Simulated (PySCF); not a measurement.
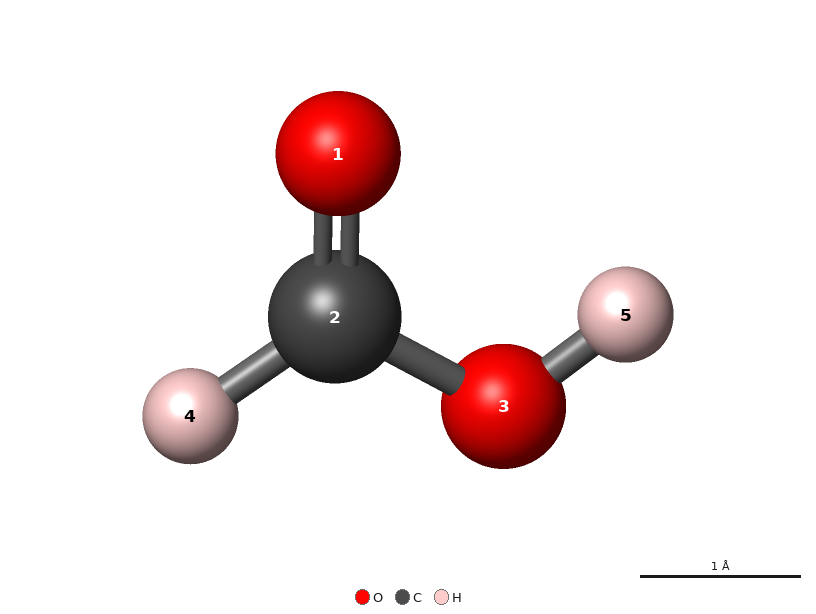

Orthographic view with a scale bar. The geometry was computed by an optimisation with PBE0-D3(BJ)/def2-SVP. No frequency run is at hand to confirm it as a minimum.

Write Cartesian coordinates in Å in the frame of the picture: x to the right, y up, z towards the viewer, origin at the mean of the atomic positions.

```xyz
5
CH2O2
O   -0.38   1.05   0.73
C   -0.40   0.03   0.11
O    0.66  -0.53  -0.48
H   -1.30  -0.59  -0.07
H    1.42   0.04  -0.30
```

The PBE0-D3(BJ)/def2-SVP geometry optimisation behind this (5 atoms in its input) took 4.7 s of wall time on one thread (processor not recorded).
